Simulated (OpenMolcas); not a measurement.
# GeH3O2F (SMILES [OH][GeH]([OH])[F]), step by step, part 2 of 3

OpenMolcas 26.06. The steps go on from the part before.

**5. An energy scan at SC-NEVPT2(2,2)/ANO-R1 (sfX2C, RICD fitting, pt2 variant SC-NEVPT2) (run 4)**

Input file step4.input:

```
>>> COPY $CurrDir/step2.RasOrb $Project.RasOrb
>>> ForEach K in (1, 2, 3, 4, 5, 6, 7, 8, 9)

&GATEWAY
 COORD
 $CurrDir/point$K.xyz
 BASIS
 ANO-R1
 GROUP
 NoSym
 RICD

&SEWARD

&RASSCF
 FILEORB
 $Project.RasOrb
 SPIN
 1
 NACTEL
 2 0 0
 INACTIVE
 29
 RAS2
 2
 ORBLISTING
 Nothing
 ORBAPPEAR
 Compact

&CASPT2
 SC-NEVPT2
 FROZEN
 12
>>> EndDo
```

On the command line:

```sh
$ export MOLCAS_MEM=1860
$ pymolcas step4.input > step4.log
```

What it wrote:

```text
--- Start Module: gateway ---

                                              &GATEWAY

                       available to each process: 1.9 GB of memory, 1 thread

++    Symmetry information:
      ---------------------

                    Character Table for C1

                             E
                    a        1  x, y, xy, Rz, z, xz, Ry, yz, Rx, I
--

++    Basis set information:
      ----------------------

      Basis set label: O.ANO-R...3S2P1D.

      Electronic valence basis set:
      ------------------
      Associated Effective Charge   8.000000 au
      Associated Actual Charge      8.000000 au
      Nuclear Model: Finite nucleus - Gaussian distribution
        Gaussian exponent, Xi/bohr**(-2):  5.86314E+08

      Shell  nPrim  nBasis  Cartesian Spherical Contaminant
         s      13       3        X
         p       8       2        X
         d       4       1                 X

      Basis set label: GE.ANO-R...5S4P3D1F.

      Electronic valence basis set:
      ------------------
      Associated Effective Charge  32.000000 au
      Associated Actual Charge     32.000000 au
      Nuclear Model: Finite nucleus - Gaussian distribution
        Gaussian exponent, Xi/bohr**(-2):  2.52356E+08

      Shell  nPrim  nBasis  Cartesian Spherical Contaminant
         s      20       5        X
         p      15       4        X
         d       9       3                 X
         f       6       1                 X

      Basis set label: O.ANO-R...3S2P1D.

      Electronic valence basis set:
      ------------------
      Associated Effective Charge   8.000000 au
      Associated Actual Charge      8.000000 au
      Nuclear Model: Finite nucleus - Gaussian distribution
        Gaussian exponent, Xi/bohr**(-2):  5.86314E+08

      Shell  nPrim  nBasis  Cartesian Spherical Contaminant
         s      13       3        X
         p       8       2        X
         d       4       1                 X

      Basis set label: F.ANO-R...3S2P1D.

      Electronic valence basis set:
      ------------------
      Associated Effective Charge   9.000000 au
      Associated Actual Charge      9.000000 au
      Nuclear Model: Finite nucleus - Gaussian distribution
        Gaussian exponent, Xi/bohr**(-2):  5.35469E+08

      Shell  nPrim  nBasis  Cartesian Spherical Contaminant
         s      13       3        X
         p       8       2        X
         d       4       1                 X

      Basis set label: H.ANO-R...2S1P.

      Electronic valence basis set:
      ------------------
      Associated Effective Charge   1.000000 au
      Associated Actual Charge      1.000000 au
      Nuclear Model: Finite nucleus - Gaussian distribution
        Gaussian exponent, Xi/bohr**(-2):  2.12482E+09

      Shell  nPrim  nBasis  Cartesian Spherical Contaminant
         s       7       2        X
         p       4       1        X
--

++    Molecular structure info:
      -------------------------

                    ************************************************
                    **** Cartesian Coordinates / bohr, angstrom ****
                    ************************************************

     Center  Label                x              y              z                     x              y              z
        1      O1              -0.709328       2.252026      -1.355586             -0.375360       1.191721      -0.717345
        2      GE2             -0.245589       0.046527       1.085374             -0.129960       0.024621       0.574355
        3      O3               2.826539      -1.142489       0.849536              1.495740      -0.604579       0.449555
        4      F4              -2.424065      -2.330182       0.482173             -1.282760      -1.233079       0.255155
        5      H5              -2.327500       2.065888      -2.157963             -1.231660       1.093221      -1.141945
        6      H6              -0.626255       0.918029       3.491269             -0.331400       0.485800       1.847500
        7      H7               3.367379      -1.355461      -0.871438              1.781940      -0.717279      -0.461145

                    ***************************************
                    *    InterNuclear Distances / bohr    *
                    ***************************************

               1 O1            2 GE2           3 O3            4 F4            5 H5            6 H6
    1 O1       0.000000
    2 GE2      3.322283        0.000000
    3 O3       5.374723        3.302627        0.000000
    4 F4       5.226309        3.279993        5.395777        0.000000
    5 H5       1.815748        4.351024        6.775164        5.128847        0.000000
    6 H6       5.027768        2.587036        4.811058        4.778875        6.010461        0.000000
    7 H7       5.465153        4.341453        1.816484        6.026870        6.767010        6.336488

               7 H7
    7 H7       0.000000

                    *******************************************
                    *    InterNuclear Distances / angstrom    *
                    *******************************************

[... 142 lines left out ...]
                                         RASSCF iterations: Energy and convergence statistics
[... 23 lines left out ...]
      conf/sym  11     Coeff  Weight
[... 24 lines left out ...]
      Final state energy(ies):
[... 97 lines left out ...]
      Spin density orbitals for root   1 are written to the SPDORB.1 file
[... 93 lines left out ...]
      Reference energy:       -2348.4333970346
[... 16 lines left out ...]
      Total energy:           -2349.4654499525
[... 304 lines left out ...]
      Convergence after 10 iterations
[... 16 lines left out ...]
      Natural orbitals and occupation numbers for root  1
[... 23 lines left out ...]
::    RASSCF root number  1 Total energy:  -2348.44318836
[... 106 lines left out ...]
 ###    WARNING: User changed nr of frozen orbitals.                         ###
[... 84 lines left out ...]
      Total energy:           -2349.4741308140
[... 15 lines left out ...]
      Reference weight:           0.83061
[... 310 lines left out ...]
      Note: transformation to natural orbitals
[... 12 lines left out ...]
      *                                                    Final results                                                     *
[... 20 lines left out ...]
      Von Neumann Entropy (Root   1) =  0.11611
[... 149 lines left out ...]
      Imaginary shift                            0.00
[... 40 lines left out ...]
      Reference weight:           0.83003
[... 27 lines left out ...]
::    SC-NEVPT2 Root  1     Total energy:  -2349.46698801
[... 299 lines left out ...]
      printout of CI-coefficients larger than  0.05 for root  1
[... 12 lines left out ...]
++    Final optimization conditions:
[... 46 lines left out ...]
      Dipole Moment (debye):
[... 138 lines left out ...]
 Compute H0 matrices for state    1
[... 29 lines left out ...]
  FINAL SC-NEVPT2 RESULT:
[... 229 lines left out ...]
      Nuclear repulsion energy =  322.97122917
[... 91 lines left out ...]
      energy=   -2348.379294
[... 15 lines left out ...]
      RASSCF energy for state  1                  -2348.37929387
[... 104 lines left out ...]
      Natural orbitals for root   1 are written to the RASORB.1 file
[... 92 lines left out ...]
  FINAL PC-NEVPT2 RESULT:
[... 15 lines left out ...]
      Reference energy:       -2348.3792938701
[... 296 lines left out ...]
                                         RASSCF iterations: Energy and convergence statistics
[... 23 lines left out ...]
      conf/sym  11     Coeff  Weight
[... 24 lines left out ...]
      Final state energy(ies):
[... 95 lines left out ...]
      Spin density orbitals for root   1 are written to the SPDORB.1 file
[... 93 lines left out ...]
      Reference energy:       -2348.3438936467
[... 16 lines left out ...]
      Total energy:           -2349.3723853010
[... 304 lines left out ...]
      Convergence after  8 iterations
[... 16 lines left out ...]
      Natural orbitals and occupation numbers for root  1
[... 23 lines left out ...]
::    RASSCF root number  1 Total energy:  -2348.32014947
[... 104 lines left out ...]
 ###    WARNING: User changed nr of frozen orbitals.                         ###
[... 84 lines left out ...]
      Total energy:           -2349.3480660042
[... 15 lines left out ...]
      Reference weight:           0.82757
[... 310 lines left out ...]
      Note: transformation to natural orbitals
[... 12 lines left out ...]
      *                                                    Final results                                                     *
[... 20 lines left out ...]
      Von Neumann Entropy (Root   1) =  0.95015
[... 149 lines left out ...]
      Imaginary shift                            0.00
[... 40 lines left out ...]
      Reference weight:           0.82768
[... 27 lines left out ...]
::    SC-NEVPT2 Root  1     Total energy:  -2349.33657131
[... 301 lines left out ...]
      printout of CI-coefficients larger than  0.05 for root  1
[... 12 lines left out ...]
++    Final optimization conditions:
[... 46 lines left out ...]
      Dipole Moment (debye):
[... 14 lines left out ...]
++    LoProp analysis:
      ----------------

++    Static properties:
      ------------------

      LoProp Charges per center

                   O1       GE2      O3       F4       H5       H6       H7
      Nuclear      8.0000  32.0000   8.0000   9.0000   1.0000   1.0000   1.0000
      Electronic  -8.7767 -30.8232  -8.7639  -9.4964  -0.5689  -1.0001  -0.5708

      Total       -0.7767   1.1768  -0.7639  -0.4964   0.4311  -0.0001   0.4292
--

      Natural Bond Order analysis for root number:  1

++    Natural Bond Order analysis
      ---------------------------
      Based on LoProp computed density
      -------------------------------------------------------------------------------------
      Atom A       Atom B       Bond Order
      -------------------------------------------------------------------------------------
      NBO located      0.999 non-bonded electrons on atom O1
      NBO located      1.001 non-bonded electrons on atom GE2
      NBO located      1.001 non-bonded electrons on atom GE2
      NBO located      0.998 non-bonded electrons on atom GE2
      NBO located      0.998 non-bonded electrons on atom GE2
      NBO located      0.998 non-bonded electrons on atom GE2
      NBO located      0.999 non-bonded electrons on atom GE2
      NBO located      0.999 non-bonded electrons on atom GE2
      NBO located      0.999 non-bonded electrons on atom GE2
      NBO located      0.998 non-bonded electrons on atom GE2
      NBO located      1.000 non-bonded electrons on atom GE2
      NBO located      1.000 non-bonded electrons on atom GE2
      NBO located      1.000 non-bonded electrons on atom GE2
      NBO located      1.000 non-bonded electrons on atom GE2
      NBO located      1.000 non-bonded electrons on atom GE2
      NBO located      0.999 non-bonded electrons on atom O3
      NBO located      1.000 non-bonded electrons on atom F4
      NBO located      1.019 non-bonded electrons on atom F4
      The remaining   13.619 electrons are to be considered as diffuse
--

--

      Average orbitals are written to the RASORB file
      Natural orbitals for root   1 are written to the RASORB.1 file
      Spin density orbitals for root   1 are written to the SPDORB.1 file

--- Stop Module: rasscf /rc=_RC_ALL_IS_WELL_ ---
--- Module rasscf spent 3 seconds ---

--- Start Module: caspt2 ---

                                              &CASPT2

                       available to each process: 1.9 GB of memory, 1 thread

 ###############################################################################
 ###    WARNING: User changed nr of frozen orbitals.                         ###
 ###############################################################################

++    Wave function specifications:
      -----------------------------

      Number of closed shell electrons          34
      Number of electrons in active shells       2
      Max number of holes in RAS1 space          0
      Max number of electrons in RAS3 space      0
      Number of inactive orbitals               17
      Number of active orbitals                  2
      Number of secondary orbitals              65
      Spin quantum number                      0.0
      State symmetry                             1
      Number of CSFs                             3
      Number of CASSCF root(s) available         1
      NEVPT2 state passed to geometry opt.       1
      A file JOBMIX will be created
      This is a CASSCF or RASSCF reference function
--

++    Orbital specifications:
      -----------------------

      Symmetry species                           1
                                                 a
      Frozen orbitals                           12
      Inactive orbitals                         17
      Active orbitals                            2
      Secondary orbitals                        65
      Deleted orbitals                           0
      Number of basis functions                 96
--

++    NEVPT2 specifications:
      ----------------------

      Type of calculation                        SS-NEVPT2
      Internal contraction for energies          partially and strongly contracted
                                                 (PC-NEVPT2 and SC-NEVPT2)
      Denominator threshold for SC-NEVPT2        1.00E-09
      Fock operator                              state-specific
      0th-order Hamiltonian                      DYALL
      IPEA shift                                 0.00
      Real shift                                 0.00
      Imaginary shift                            0.00
      The input orbitals will be transformed to quasi-canonical
--

--------------------------------------------------------------------------------
 Estimated memory requirements:
  POLY3 :                   250070
  RHS:                      934594
  SIGMA :                   906370
  PRPCTL:                        0
 Available workspace:    232484478

++ NEVPT2 computation for group   1

********************************************************************************
 Multi-State initialization phase begins for group   1
--------------------------------------------------------------------------------
********************************************************************************
 Compute H0 matrices for state    1
--------------------------------------------------------------------------------
--------------------------------------------------------------------------------
 H0 matrices have been computed.

********************************************************************************
  NEVPT2 EQUATION SOLUTION
--------------------------------------------------------------------------------

  Total nr of NEVPT2 parameters:
   Before reduction:      810891
   After  reduction:      799167

 Variance of |WF0>:       7.8079322186
-----------------------------------------------------------------------------------------------------------------------------

  FINAL PC-NEVPT2 RESULT:

      Reference energy:       -2348.3064901122
      E2 (Non-variational):      -1.0268489284
      E2 (Variational):          -1.0268489284
      Total energy:           -2349.3333390406
      Residual norm:              0.0000000000
      Reference weight:           0.82779

      Contributions to the PC-NEVPT2 correlation energy
      Active & Virtual Only:         -0.0000264076
      One Inactive Excited:          -0.0341397963
      Two Inactive Excited:          -0.9926827245

  FINAL SC-NEVPT2 RESULT:

      Reference energy:       -2348.3064901122
      E2 (Non-variational):      -1.0268464714
      E2 (Variational):          -1.0268464714
      Total energy:           -2349.3333365836
      Residual norm:              0.0000000000
      Reference weight:           0.82779

      Contributions to the SC-NEVPT2 correlation energy
      Active & Virtual only:         -0.0000264287
      One Inactive Excited:          -0.0341374343
      Two Inactive Excited:          -0.9926826084

   (Skip denominator check etc. with SC-NEVPT2 wavefunction)

   (Skipping property calculation,
    use PROP keyword to activate)
--

  Total SC-NEVPT2 energies:
::    SC-NEVPT2 Root  1     Total energy:  -2349.33333658

  A NEW JOBIPH FILE NAMED 'JOBMIX' IS PREPARED.
********************************************************************************
--- Stop Module: caspt2 /rc=_RC_ALL_IS_WELL_ ---
--- Module caspt2 spent 1 second ---

>>> END FOREACH

.##################.
.# Happy landing! #.
.##################.

    Timing: Wall=108.56 User=99.89 System=8.55
```

It took 1.8 min on 1 thread of Arm Neoverse V1, shared host; peak memory 0.15 GiB.

The scan, from its lowest point:

```
H6–Ge2 (Å)  energy (kJ/mol)
     1.369             22.7
     1.522              0.0
     1.674             18.7
     1.902             79.8
     2.206            173.1
     2.587            267.1
     3.043            331.0
     3.652            361.1
     4.565            369.6
```

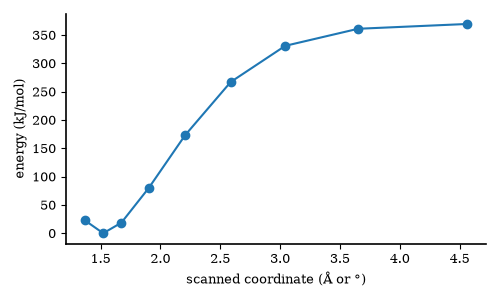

Energy along the scan.

(Part 2 of 3 ends here.)
